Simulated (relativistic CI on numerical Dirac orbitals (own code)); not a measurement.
Relativistic CI calculation for Mn³⁺

- system: Mn³⁺.
- method: Dirac-Coulomb-Breit CI, KLI orbitals optimised for each configuration, model QED (radiative potential, 1s self-energy scaled to tabulated hydrogen-like ionisation energies), valence Slater integrals scaled by 0.8, multiplet model of core-to-valence dipole absorption in a parametric crystal field (relativistic CI on numerical Dirac orbitals, in-house)

### Summary

```tsv
quantity	value
outcome	converged
hardware	1 CPU thread, shared host
CPU time	3 s
```

### Notes

To bear in mind: free-ion energies, so absolute edge positions are off by a few eV from solids.

### Input file
```
atom Mn  Z=25  charge=3  electrons=22
nucleus A=55  rms_radius_fm=3.7057
hamiltonian dirac-coulomb  breit=on  qed=on  c_scale=1
orbitals kli  potential=per-configuration
slater_scale 0.8
correlation none
mixing on
configurations
  [Ar] 3d4
  [He] 2s2 2p5 3s2 3p6 3d5
end
absorption L2,3 T=300 lorentz=0.4 gauss=0.3
crystal_field Td 10Dq=-1800
```

The program writes its results to a structured record and prints no log; tables and figures of this report are taken from that record.

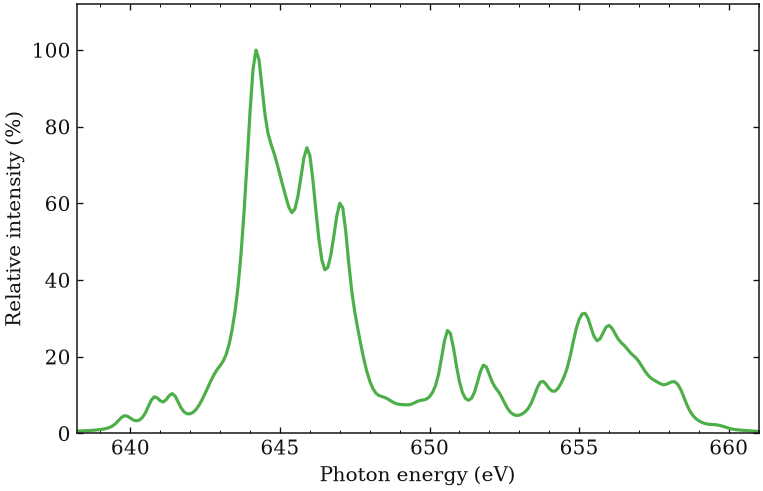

*L₂,₃ X-ray absorption of Mn³⁺, [Ar] 3d⁴, in a field of Td symmetry with 10Dq = −1,800 cm⁻¹. Multiplet model: relativistic Dirac–Coulomb–Breit theory, one configuration a step, Slater integrals scaled by 0.8, 300 K, Voigt broadening (Lorentzian 0.4 eV, Gaussian 0.3 eV full widths), computed with a radial Dirac CI code.*

The main maxima lie at 640.8 eV (10), 641.4 eV (10), 644.2 eV (100), 645.9 eV (75), 647.0 eV (60), 650.6 eV (27), 651.8 eV (18), 653.8 eV (14), 655.2 eV (31), 656.0 eV (28) and 658.1 eV (14), heights in % of the largest; the centroid is at 648.2 eV. The lower edge holds 0.77 of the intensity (branching ratio, edges parted at 653 eV, split at the minimum of the curve and uncertain by about 0.02), and the core spin-orbit splitting of the orbitals is 10.8 eV. The ground state has S = 2.00.
